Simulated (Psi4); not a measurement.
# C2F3Si (SMILES [C]#C[Si](F)(F)F): UB3LYP/cc-pVDZ

What is the vertical doublet–quartet gap of C2F3Si at UB3LYP/cc-pVDZ? 

The results are computed with Psi4 1.11.

2 further runs of the same task are left out: 1 that didn't finish, 1 set aside as unsound or not needed.

**1. The structure to begin with**

C2F3Si has 6 atoms, charge 0, and is taken as a doublet. As SMILES, `[C]#C[Si](F)(F)F`. The coordinates come from a PBE0-D4/def2-TZVP relaxation.

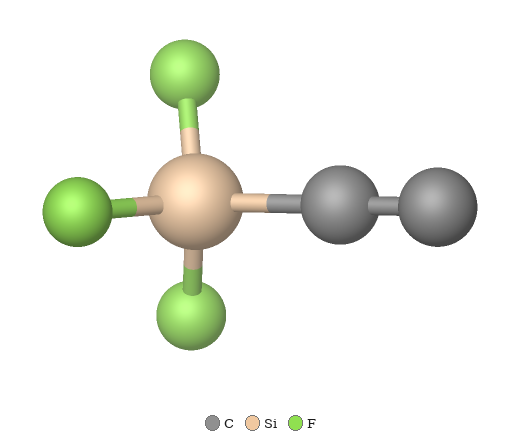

The structure, seen from a chosen angle (carbon grey, silicon light orange, fluorine green).

**2. Energy and gradient at UB3LYP/cc-pVDZ**

File input.in:

```
memory 2200 MB

molecule {
  0 2
  C     -0.330200    -2.361200     0.703200
  C     -0.165800    -1.214800     0.356500
  Si     0.078600     0.488400    -0.158600
  F     -1.011900     0.906200    -1.204900
  F      1.491100     0.664500    -0.816000
  F     -0.019800     1.452900     1.073600
  symmetry c1
}

set globals {
  basis cc-pVDZ
  reference uks
  puream true
  e_convergence 1e-09
  d_convergence 1e-08
  scf_type pk
  dft_radial_points 99
  dft_spherical_points 590
  maxiter 100
}

result, w = gradient('b3lyp', return_wfn=True)
oeprop(w, 'MULLIKEN_CHARGES', 'QUADRUPOLE', 'LOWDIN_CHARGES')
```

Run with:

```sh
$ psi4 input.in input.out -n 1
```

input.out:

```text
[...]
  Running in c1 symmetry.
[...]
  Nuclear repulsion =  286.699050461002571
[...]
  Multiplicity = 2
[...]
  Nalpha       = 27
  Nbeta        = 26
[...]
    Number of basis functions: 88
[...]
   @UKS iter   1:  -664.99158509548647   -4.06259e-01   8.82659e-03 DIIS/ADIIS
[...]
   @UKS iter  13:  -665.24870078228321   -1.90994e-11   9.15703e-09 DIIS
[...]
   @S^2 Observed:                7.746855606E-01
[...]
  @UKS Final Energy:  -665.24870078228321
   => Energetics <=
    Nuclear Repulsion Energy =            286.6990504610025710
    One-Electron Energy =               -1491.0348920738331344
    Two-Electron Energy =                 590.1759566967069759
    DFT Exchange-Correlation Energy =     -51.0888158661596634
    Empirical Dispersion Energy =           0.0000000000000000
    VV10 Nonlocal Energy =                  0.0000000000000000
    Total Energy =                       -665.2487007822832084
[...]
  -Total Gradient:
     Atom            X                  Y                   Z
    ------   -----------------  -----------------  -----------------
       1        0.003729210305     0.026000041197    -0.007863194439
       2       -0.002528094988    -0.017649650647     0.005336100570
       3        0.005084999695     0.035243723871    -0.010607958232
       4        0.030091682142    -0.011716340231     0.028929745813
       5       -0.039077632866    -0.005046384294     0.018185811564
       6        0.002695980816    -0.026873696829    -0.034022353854
[...]
 Multipole Moments:
 ------------------------------------------------------------------------------------
     Multipole            Electronic (a.u.)      Nuclear  (a.u.)        Total (a.u.)
 ------------------------------------------------------------------------------------
 L = 1.  Multiply by 2.5417464519 to convert [e a0] to [Debye]
 Dipole X            :          0.2314915           -0.3034592           -0.0719676
 Dipole Y            :          1.6131553           -2.1150673           -0.5019120
 Dipole Z            :         -0.4877699            0.6397464            0.1519765
 Magnitude           :                                                    0.5293315
 L = 2.  Multiply by 1.3450342976 to convert [e a0^2] to [Debye ang]
 Quadrupole XX       :       -136.4360842          107.2720708          -29.1640134
 Quadrupole XY       :        -21.9721445           22.4844677            0.5123232
[...]
  Mulliken Charges: (a.u.)
   Center  Symbol    Alpha    Beta     Spin     Total
       1     C     3.63360  2.50377  1.12983 -0.13737
       2     C     2.90541  3.05884 -0.15344  0.03575
       3    SI     6.57501  6.55246  0.02255  0.87253
       4     F     4.62867  4.62832  0.00035 -0.25699
       5     F     4.62866  4.62831  0.00035 -0.25697
       6     F     4.62865  4.62830  0.00035 -0.25695
   Total alpha = 27.00000, Total beta = 26.00000, Total charge =  0.00000
  Lowdin Charges: (a.u.)
   Center  Symbol    Alpha    Beta     Spin     Total
[...]
```

Wall time 31 s (1 thread of Intel Xeon 6975P-C (Granite Rapids), shared host); peak memory 1.1 GiB.

**3. The quartet, same level**

File calc.inp:

```
memory 2200 MB

molecule system {
  0 4
  C     -0.330200    -2.361200     0.703200
  C     -0.165800    -1.214800     0.356500
  Si     0.078600     0.488400    -0.158600
  F     -1.011900     0.906200    -1.204900
  F      1.491100     0.664500    -0.816000
  F     -0.019800     1.452900     1.073600
  symmetry c1
  no_reorient
  no_com
}

set reference uks
set puream true
set e_convergence 1e-09
set d_convergence 1e-08
set scf_type pk
set dft_radial_points 99
set dft_spherical_points 590
set maxiter 100

gradient("b3lyp/cc-pVDZ")
```

Run with:

```sh
$ psi4 calc.inp calc.out -n 1
```

calc.out:

```text
[...]
  Running in c1 symmetry.
[...]
  Nuclear repulsion =  286.699050461002571
[...]
  Multiplicity = 4
[...]
  Nalpha       = 28
  Nbeta        = 25
[...]
    Number of basis functions: 88
[...]
   @UKS iter   1:  -664.84868465021532   -2.63359e-01   7.83213e-03 DIIS/ADIIS
[...]
   @UKS iter  57:  -665.06405512684717   -1.61435e-11   9.02936e-09 DIIS
[...]
   @S^2 Observed:                3.761648620E+00
[...]
    Orbital Energies [Eh]
    ---------------------
    Alpha Occupied:
       1A    -66.280765     2A    -24.716556     3A    -24.715960
       4A    -24.715864     5A    -10.297814     6A    -10.255942
       7A     -5.416025     8A     -3.776610     9A     -3.776135
      10A     -3.773548    11A     -1.243092    12A     -1.213341
      13A     -1.213326    14A     -0.862926    15A     -0.628241
      16A     -0.548313    17A     -0.524144    18A     -0.522773
      19A     -0.470317    20A     -0.467999    21A     -0.467486
      22A     -0.449251    23A     -0.445260    24A     -0.426408
      25A     -0.426371    26A     -0.419336    27A     -0.373503
      28A     -0.152019
    Alpha Virtual:
[...]
  @UKS Final Energy:  -665.06405512684717
   => Energetics <=
    Nuclear Repulsion Energy =            286.6990504610025710
    One-Electron Energy =               -1491.0002031754788732
    Two-Electron Energy =                 590.3738314781562622
    DFT Exchange-Correlation Energy =     -51.1367338905271538
    Empirical Dispersion Energy =           0.0000000000000000
    VV10 Nonlocal Energy =                  0.0000000000000000
    Total Energy =                       -665.0640551268471654
[...]
 Multipole Moments:
 ------------------------------------------------------------------------------------
     Multipole            Electronic (a.u.)      Nuclear  (a.u.)        Total (a.u.)
 ------------------------------------------------------------------------------------
 L = 1.  Multiply by 2.5417464519 to convert [e a0] to [Debye]
 Dipole X            :         -4.3747956            4.2688913           -0.1059043
 Dipole Y            :        -24.5428742           23.7992108           -0.7436634
 Dipole Z            :          8.4974140           -8.2919293            0.2054847
 Magnitude           :                                                    0.7787650
[...]
  -Total Gradient:
     Atom            X                  Y                   Z
    ------   -----------------  -----------------  -----------------
       1        0.034101028382     0.238061164231    -0.071225186324
       2       -0.034024710799    -0.238261564029     0.068712803913
       3        0.007927385180     0.053922458525    -0.020556646894
       4        0.030418071918    -0.016475629067     0.034876297390
       5       -0.041627772843    -0.008800606463     0.023727288848
       6        0.003202147641    -0.028488652671    -0.035576246845
[...]
```

It took 68 s on 1 thread of Intel Xeon 6975P-C (Granite Rapids), shared host; peak memory 1.1 GiB.

**4. Outcome**

Level: UB3LYP/cc-pVDZ.

| quantity | value |
| --- | --- |
| doublet: total energy | -665.24870 Eh |
| doublet: dipole moment | 1.35 D |
| doublet: HOMO energy (highest over α and β) | -9.02 eV |
| doublet: LUMO energy (lowest over α and β) | -5.95 eV |
| doublet: ⟨S²⟩ | 0.775 |
| doublet: largest force on an atom | 2.234 eV/Å |
| quartet: total energy | -665.06406 Eh |
| quartet: dipole moment | 1.98 D |
| quartet: HOMO energy (highest over α and β) | -4.14 eV |
| quartet: ⟨S²⟩ | 3.762 |
| quartet: largest force on an atom | 12.898 eV/Å |
| vertical energy of the quartet above the doublet | 5.024 eV |

At this shape the quartet lies 5.02 eV (485 kJ/mol) above the doublet. The largest force (doublet) is 2.23 eV/Å: the shape isn't a stationary point for this species at this level. Mulliken charges (doublet) run from -0.26 on F4 to +0.87 on Si3.
